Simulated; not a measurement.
# Geometry relaxation of GaCl₃

System: GaCl₃.
Method: MP2/aug-cc-pVDZ, RHF.

The geometry comes from this level: PBE0-D4/def2-TZVP. Figures and captions count atoms from 1; the log counts them from 0 in places.

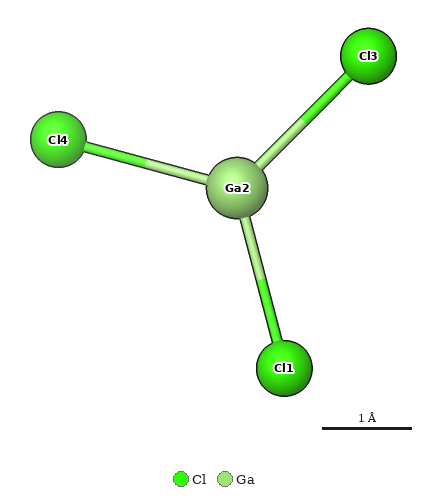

*The input geometry (ball-and-stick view, seen on its broad side; atoms are numbered from 1 in the order of the input). Sticks mark near contacts.*

Bond lengths as drawn: Cl–Ga 2.11 Å.

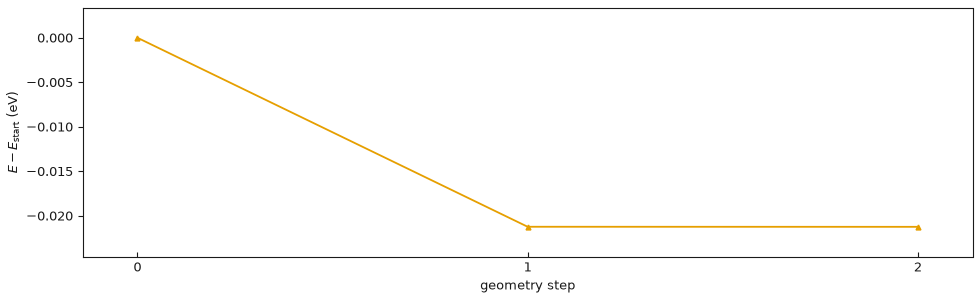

*Progress of the relaxation, step by step (the first geometry is step 0 here and step 1 in the log).*

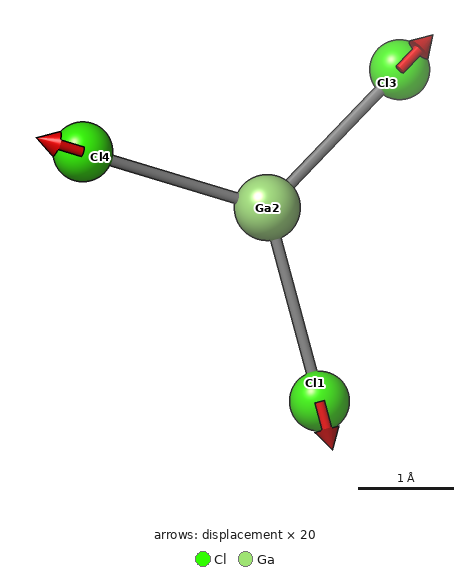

*The starting structure with the displacements as red arrows, magnified 20 times (ball-and-stick view, seen at a tilt). The two geometries are laid on each other by the best rigid fit.*

After 2 geometry steps the energy has fallen by 0.021 eV. Largest force component: 0.5 eV/Å at the start, 0.00047 eV/Å at the end. The largest moves after the best rigid fit, 0.027 Å, are those of Cl1, Cl3 and Cl4. Ga stays in place. Among the contacts that change: Cl1–Ga2 2.112 → 2.139 Å. (Atoms are counted from 1 in the order of the input.)

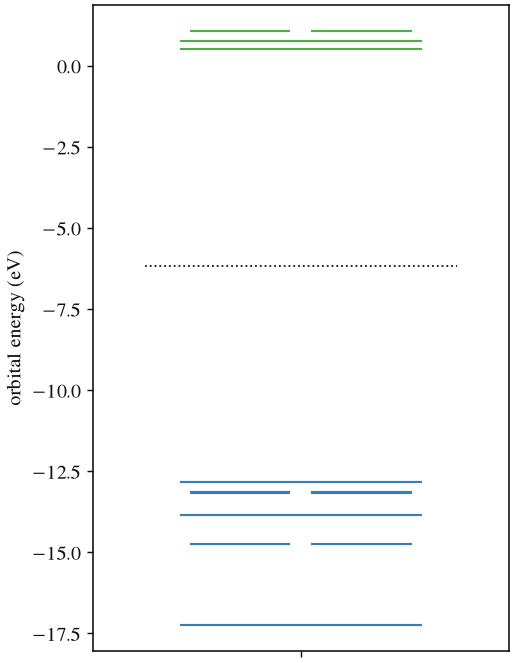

*Orbital energies near the frontier (SCF reference); the dotted line parts filled from empty levels, and levels within 0.02 eV of each other stand side by side.*

Highest filled −12.84 eV, lowest empty 0.52 eV, 13.36 eV apart.

The input that produced these results follows, with the program's output.

### Input
```yaml
crystal:
  periodic: [false, false, false]
  atoms:
    - {symbol: Cl, position_ang: [0.866700, 0.371400, 1.887500]}
    - {symbol: Ga, position_ang: [0.013800, -0.015100, -0.005100]}
    - {symbol: Cl, position_ang: [-0.090300, -1.995000, -0.731600]}
    - {symbol: Cl, position_ang: [-0.734700, 1.578300, -1.171100]}
basis:
  gaussian: {orbitals: aug-cc-pVDZ}
total_charge: 0
correlation: {method: mp2}
relax: {f_tol: 0.002}
output: {orbitals: {seedname: orbitals}}
```

Run as:
```bash
dft run job.yaml --threads 1 --pin off --max-ram 3480MiB --events-out events.jsonl --progress --plain --runs-dir runs
```

### Log
```
The last accepted step is kept in runs//last_step.txt (removed where the run ends without a failure and the disk answers)
Functional definition: HF
  name "HF"
  exchange = exact_x
  correlation = 0
these checks for a lower state are left out or cut short: cluster_reference
1298 factors; integrals over basis functions are off by at most 1.8e-4 eV
mean field evaluation 1: about -89848.5746 eV, gradient 1.9e1 eV
mean field evaluation 2: about -89848.5774 eV, gradient 1.9e1 eV
mean field evaluation 4: about -89849.7641 eV, gradient 1.4e0 eV
mean field evaluation 8: about -89849.7747 eV, gradient 1.4e-3 eV
mean field -89849.77473502 eV, -3301.9183191473 hartree, gradient 1.1e-6 eV, S^2 0.000000; 0 other end points of the search recorded, 0 dependent functions left out
24 core orbitals not correlated: weight in the atoms' cores, before any rotation towards them, 1.000 or more for the frozen orbitals, at most 0.000 for the correlated occupied ones
reference -89849.77473502 eV, -3301.9183191473 hartree; 17, 17 occupied and 76, 76 virtual orbitals, 1298 factors
second order -13.94805570 eV of doubles, -0.00000000 eV of singles
the calculation of the forces begins
relax step   1: F+E_penalty+E_count = -89863.72279072 eV  Δ(F+E_penalty+E_count) = +0.000e0 eV  max|allowed force component| = 4.964e-1 eV/Å  Δτ_max = 0.0000 Å  (37 SCF iters, accepted)
these checks for a lower state are left out or cut short: starts, cluster_reference, orbital_swaps, neighbouring_geometries, increment
1298 factors; integrals over basis functions are off by at most 1.9e-4 eV
mean field evaluation 16: about -89849.7877 eV, gradient 2.2e-6 eV
mean field -89849.78771576 eV, -3301.9187961808 hartree, gradient 2.5e-6 eV, S^2 0.000000; 0 other end points of the search recorded, 0 dependent functions left out
24 core orbitals not correlated: weight in the atoms' cores, before any rotation towards them, 1.000 or more for the frozen orbitals, at most 0.000 for the correlated occupied ones
reference -89849.78771576 eV, -3301.9187961808 hartree; 17, 17 occupied and 76, 76 virtual orbitals, 1298 factors
second order -13.95631163 eV of doubles, -0.00000000 eV of singles
the calculation of the forces begins
relax step   2: F+E_penalty+E_count = -89863.74402740 eV  Δ(F+E_penalty+E_count) = -2.124e-2 eV  max|allowed force component| = 9.158e-3 eV/Å  Δτ_max = 0.0268 Å  (29 SCF iters, accepted)
these checks for a lower state are left out or cut short: starts, cluster_reference, orbital_swaps, neighbouring_geometries, increment
1298 factors; integrals over basis functions are off by at most 1.9e-4 eV
mean field -89849.78755257 eV, -3301.9187901837 hartree, gradient 2.4e-6 eV, S^2 0.000000; 0 other end points of the search recorded, 0 dependent functions left out
24 core orbitals not correlated: weight in the atoms' cores, before any rotation towards them, 1.000 or more for the frozen orbitals, at most 0.000 for the correlated occupied ones
reference -89849.78755257 eV, -3301.9187901837 hartree; 17, 17 occupied and 76, 76 virtual orbitals, 1298 factors
second order -13.95648256 eV of doubles, -0.00000000 eV of singles
the calculation of the forces begins
relax step   3: F+E_penalty+E_count = -89863.74403513 eV  Δ(F+E_penalty+E_count) = -7.736e-6 eV  max|allowed force component| = 4.703e-4 eV/Å  Δτ_max = 0.0005 Å  (22 SCF iters, accepted)
these checks for a lower state are left out or cut short: cluster_reference
1298 factors; integrals over basis functions are off by at most 1.9e-4 eV
mean field evaluation 32: about -89849.7872 eV, gradient 2.4e-1 eV
mean field -89849.78755257 eV, -3301.9187901837 hartree, gradient 2.4e-6 eV, S^2 0.000000; 1 other end points of the search recorded, 0 dependent functions left out
24 core orbitals not correlated: weight in the atoms' cores, before any rotation towards them, 1.000 or more for the frozen orbitals, at most 0.000 for the correlated occupied ones
reference -89849.78755257 eV, -3301.9187901837 hartree; 17, 17 occupied and 76, 76 virtual orbitals, 1298 factors
second order -13.95648256 eV of doubles, -0.00000000 eV of singles
the calculation of the forces begins
Total energy: -89863.74403513 eV, -3302.4316814577 hartree
Atom 0 at     0.877708     0.376436     1.911984 Å, force     0.000189     0.000088     0.000427 eV/Å
Atom 1 at     0.013872    -0.015100    -0.005077 Å, force     0.000026     0.000002     0.000034 eV/Å
Atom 2 at    -0.091699    -2.020549    -0.741048 Å, force    -0.000030    -0.000470    -0.000177 eV/Å
Atom 3 at    -0.744381     1.598814    -1.186159 Å, force    -0.000184     0.000380    -0.000284 eV/Å
Dipole moment:    -0.000004    -0.000000    -0.000004 e Å
Checks for a lower state left out: cluster_reference
```

### Trajectory as extended XYZ (Å, eV, eV/Å), 3 frames, from step=1 to step=3
```
4
Properties=species:S:1:pos:R:3:forces:R:3 step=1 energy=-89863.72279
Cl    0.8667    0.3714    1.8875    0.2136   0.0969   0.4743
Ga    0.0138   -0.0151   -0.0051    0.0003   0.0004   0.0002
Cl   -0.0903   -1.9950   -0.7316   -0.0263  -0.4964  -0.1823
Cl   -0.7347    1.5783   -1.1711   -0.1876   0.3991  -0.2922
4
Properties=species:S:1:pos:R:3:forces:R:3 step=2 energy=-89863.74403
Cl    0.8775    0.3763    1.9115    0.0039   0.0018   0.0087
Ga    0.0139   -0.0151   -0.0051    0.0001   0.0000   0.0001
Cl   -0.0917   -2.0201   -0.7409   -0.0005  -0.0092  -0.0034
Cl   -0.7442    1.5984   -1.1859   -0.0035   0.0074  -0.0054
4
Properties=species:S:1:pos:R:3:forces:R:3 step=3 energy=-89863.74403
Cl    0.8777    0.3764    1.9120    0.0002   0.0001   0.0004
Ga    0.0139   -0.0151   -0.0051    0.0000   0.0000   0.0000
Cl   -0.0917   -2.0205   -0.7410    0.0000  -0.0005  -0.0002
Cl   -0.7444    1.5988   -1.1862   -0.0002   0.0004  -0.0003
```

### Key numbers

```json
{"quantity": "outcome", "value": "converged"}
{"quantity": "total energy", "value": "−3302.431681 hartree"}
{"quantity": "SCF energy", "value": "−3301.918790 hartree"}
{"quantity": "MP2 energy", "value": "−3302.431681 hartree"}
{"quantity": "correlation energy", "value": "−0.512891 hartree"}
{"quantity": "basis functions", "value": "117"}
{"quantity": "largest force", "value": "0.001 eV/Å"}
{"quantity": "SCF solution under orbital rotations", "value": "stable"}
{"quantity": "HOMO of the SCF reference", "value": "−12.84 eV"}
{"quantity": "LUMO of the SCF reference", "value": "0.52 eV"}
{"quantity": "hardware", "value": "1 thread of Intel Xeon @ 2.50GHz (Skylake/Cascade Lake), 16 GiB of memory available, shared host"}
{"quantity": "wall time", "value": "46 s"}
{"quantity": "peak memory", "value": "0.37 GiB"}
```
